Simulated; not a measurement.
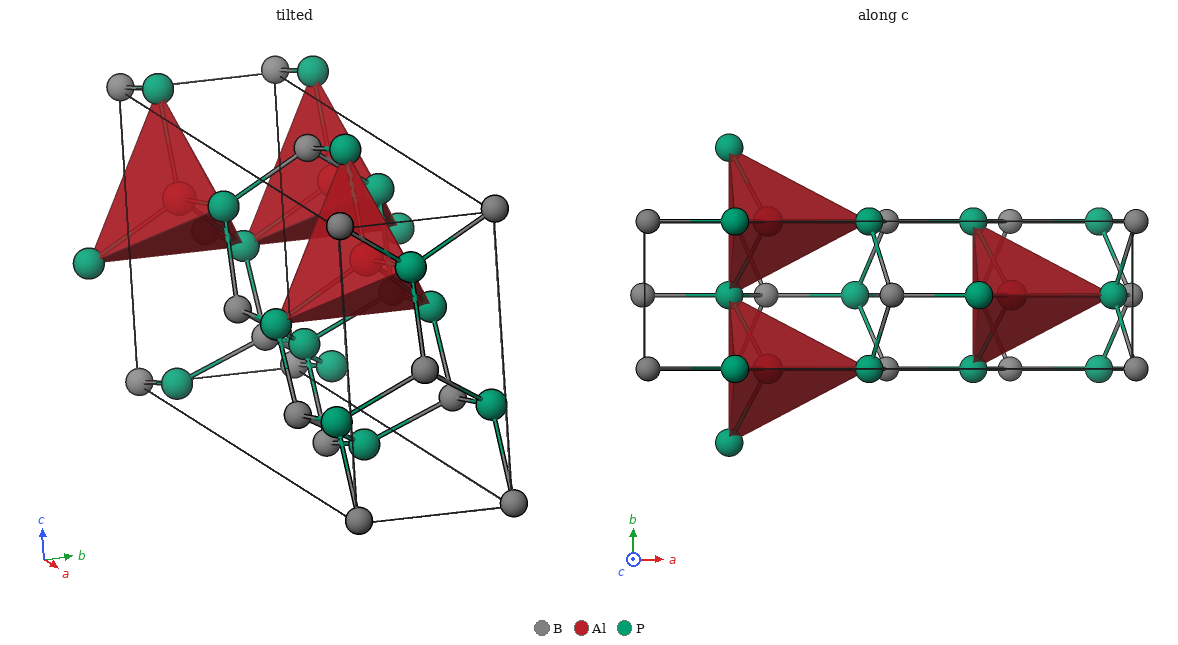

The figure gives a polyhedral picture of the atoms, viewed slightly off an axis and along the c axis. Lines trace the edges of the conventional unit cell. Some atoms of the next cells are drawn as well.

AlB3P4, space group Cm (No. 8), a = 11.236 Å, b = 3.349 Å, c = 5.926 Å, α = 90.00°, β = 99.44°, γ = 90.00°. It goes back to a structure type filled with these elements by a generator (whether the compound takes this form wasn't checked). Earlier steps of the study, as a rule a relaxation of our own, may have changed the cell and positions, so they can lie some per cent off the listed ones. It went into a calculation with the program.

This one geometry was computed with an electronic-structure code (DFT, plane waves, PAW) at four levels of theory: HSE06, PBE0, PBE and r2SCAN. It was relaxed beforehand with r2SCAN.

### Which level gives the highest pressure at this volume, and what does that say about its equilibrium volume?

Highest: PBE (1.1 GPa), which points to the largest equilibrium volume. Lowest, with the smallest volume: HSE06 (-0.9 GPa) and PBE0 (-1.1 GPa). Levels within 0.5 GPa of each other can't be told apart.

### How does the band gap change with the level of theory?

PBE: a gap of 0.53 eV, indirect; r2SCAN: a gap of 0.72 eV, indirect; HSE06: a gap of 1.21 eV, indirect; PBE0: a gap of 1.90 eV, indirect.

### Collect the results in a table.

| level | cutoff (eV) | k-mesh of the run's cell | gap (eV) | pressure (GPa) |
| --- | --- | --- | --- | --- |
| HSE06 | 420 | 4×4×4 | 1.21 | -0.9 |
| PBE0 | 420 | 4×4×4 | 1.90 | -1.1 |
| PBE | 420 | 8×8×4 | 0.53 | 1.1 |
| r2SCAN | 500 | 8×8×4 | 0.72 | 0.0 |

Gaps are taken on the k-mesh, the band path or extra points of each run.

Wall-clock times with 8 atoms in the input: PBE band structure, 9.1 s; r2SCAN single point, 13 s; PBE0 single point, 1.7 min; HSE06 single point, 1.7 min. They ran on 4 threads of Arm Neoverse V2. Launch command: `dft run input.yaml --threads 4 --pin off --max-ram 6451MiB --backend cpu --events-out ev --progress --plain --runs-dir out`. The times give a sense of scale, and aren't a controlled comparison. The hosts were shared, and the program was a development build.
